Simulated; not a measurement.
# Structure of SnO

SnO in the hexagonal space group P6₃mc, with a = 4.154 Å and c = 5.521 Å. This is the relaxed structure, by PBE.

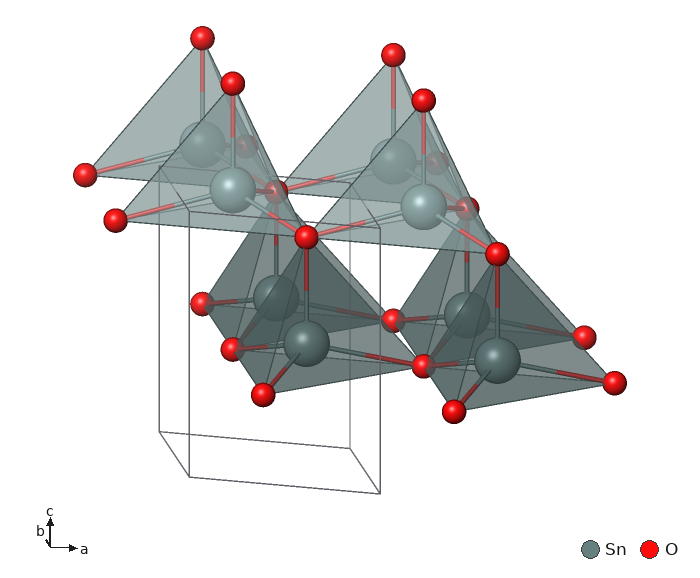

The Sn atoms sit inside the shaded polyhedra. The frame is the conventional cell. Atoms beyond the cell are drawn where they complete the neighbours of those inside.

Around each Sn lie four O, at the corners of a distorted tetrahedron, one at 2.21 Å and three at 2.46 Å. The SnO₄ tetrahedra share corners with one another. Each O is bound to four Sn. Taken together, the bonds run through the whole crystal in three dimensions.

With 2 formula units in a cell of 82.5 Å³ the density is 5.42 g/cm³. The structure was constructed for the calculation and doesn't come from an experiment.

Measured cost: 34 s on 2 threads of Arm Neoverse N1, shared host (cell relaxation, PBE, SnO, 4 atoms, k-mesh 9×9×6, cutoff 420 eV).
